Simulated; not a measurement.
# Work function of Ti₂CCl₂ MXene monolayer

Ti₂CCl₂ MXene monolayer between vacuum on both sides (PBE-D3(BJ), 18 × 18 k-points in the plane). The curve is the electrostatic potential energy of an electron, averaged over planes parallel to the surface; zero is the Fermi level.

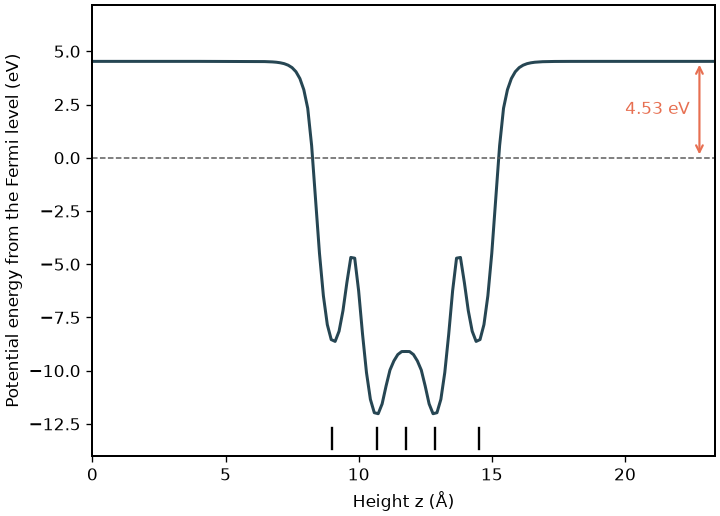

Away from the layers the potential is flat, and its height above the Fermi level is the work function: 4.53 eV on both faces. The ticks at the foot mark the five atomic layers, 5.5 Å from the first to the last. Near the atoms the curve depends on how their cores are smoothed; only its flat parts count here. Whether such a sheet can be made isn't tested here.

Values given without a source come from calculations.

The run (SCF, bands and DOS, PBE-D3(BJ), Ti2CCl2, 5 atoms, k-mesh 18×18×1, cutoff 420 eV) took 19 s on 2 threads of Arm Neoverse V2, shared host.
